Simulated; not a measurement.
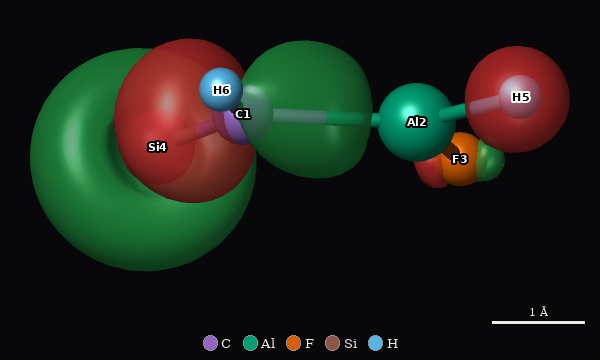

CH2AlFSi (SMILES [F][AlH][CH]=[Si]). The HOMO−1 at ±0.15 Å⁻³ᐟ² (green and red are the two phases), seen from one side.

Geometry: B3LYP-D3(BJ)/def2-SVP.

These are results of isolated molecule in a Gaussian basis; Kohn-Sham density functional theory, functional PBE0, not measurements.

Input

```
crystal:
  periodic: [false, false, false]
  atoms:
    - {symbol: C, position_ang: [0.099249, 0.635306, 0.989820]}
    - {symbol: Al, position_ang: [0.134340, -0.462442, -0.588241]}
    - {symbol: F, position_ang: [-0.649793, -1.941625, -0.500208]}
    - {symbol: Si, position_ang: [-0.752938, -0.092943, 2.272065]}
    - {symbol: H, position_ang: [0.834823, -0.088884, -1.947872]}
    - {symbol: H, position_ang: [0.632349, 1.586388, 0.857546]}
basis:
  gaussian:
    orbitals: def2-TZVPD
hamiltonian:
  xc: {name: PBE0}
output: {forces: true, orbitals: {seedname: orbitals}}
```

Launched as:

```sh
dft run input.yaml --threads 1 --pin off --max-ram 2610MiB --events-out events.jsonl --progress --plain --runs-dir runs
```

### What is the character of this orbital?

It lies mainly on Si4 (about 55 %), C1 (about 30 %), Al2 (about 10 %) and H5 (about 5 %); it is symmetric in the molecular plane (an in-plane orbital: σ, lone-pair or in-plane π type). Its energy is −7.61 eV.

Time and hardware: the run behind this (6 atoms in its input) took 7.8 s (wall time) on one thread of Arm Neoverse V1. The host was shared, and the program was a development build.
